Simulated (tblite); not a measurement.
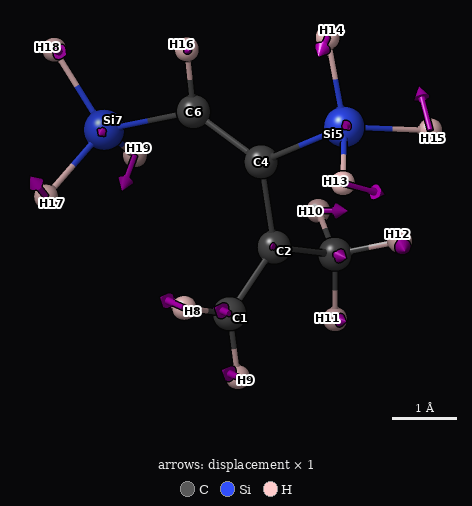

A relaxation of C$_{5}$H$_{12}$Si$_{2}$. The starting structure is drawn; purple arrows show the displacements, at their true length. The two geometries are superimposed by the best rigid fit.

A ball-and-stick model, seen at a tilt.

Method: GFN2-xTB geometry optimisation, gas phase in tblite. 

Q: Which element moves most?

A: Hydrogen: up to 0.92 Å, against 0.42 Å for carbon.

Q: What happened in the run?

A: After 154 geometry steps the energy has fallen by 4.28 kcal/mol. The largest move after the best rigid fit is that of an H atom, 0.92 Å. Largest moves by element: H 0.92 Å, C 0.42 Å, Si 0.19 Å. Near-neighbour distances that change, for instance: C–Si 1.836 → 1.881 Å, H–Si 1.498 → 1.467 Å, C–Si 1.875 → 1.895 Å, C–H 1.106 → 1.088 Å. Bond angles that change, for instance: Si–C–H 109.4° → 115.3°, C–C–H 120.5° → 117.2°, H–C–H 106.4° → 108.9°. Among other motions, groups turn about C–Si by about 30°, C–Si by about 25°, C–C by about 20°. The run took 2.1 s on 1 thread of Arm Neoverse N1 (shared host).
